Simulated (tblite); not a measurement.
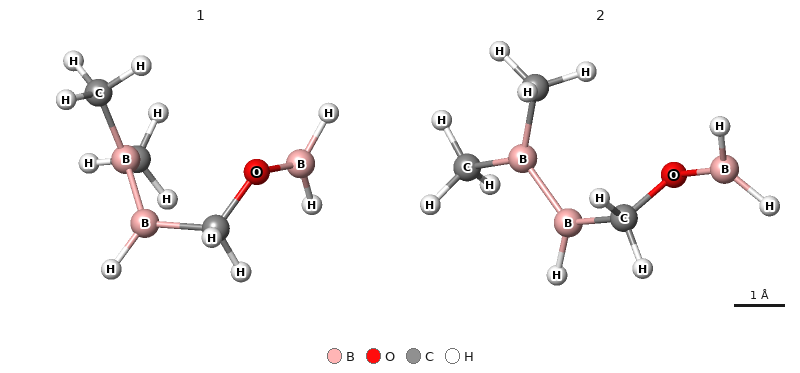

Two geometries of C3H11B3O, drawn at one scale. One is the start of a relaxation, the other its converged end. Style: ball-and-stick. Shown at a tilt.

Level of theory: GFN2-xTB geometry optimisation, gas phase in tblite 0.8.0. 

Question: Which of the two is the end point?

Answer: Structure 1 is the relaxed one. After 175 geometry steps the energy has fallen by 176.9 kJ/mol. The largest move after the best rigid fit is that of an H atom, 2.41 Å. Largest moves by element: H 2.41 Å, C 1.42 Å, B 1.36 Å, O 0.83 Å. Among the contacts that change: B–O 1.481 → 1.316 Å, C–H 1.115 → 1.088 Å, B–H 1.195 → 1.174 Å, B–B 1.658 → 1.637 Å. Among the angles between lasting bonds that change: B–O–C 107.7° → 124.7°, B–B–H 118.6° → 126.6°, O–C–B 107.8° → 115.5°. Groups turn about B–O by about 90°, C–O by about 85°, B–B by about 85°. Cost: 1.7 s on 1 thread of Arm Neoverse N1 (shared host).
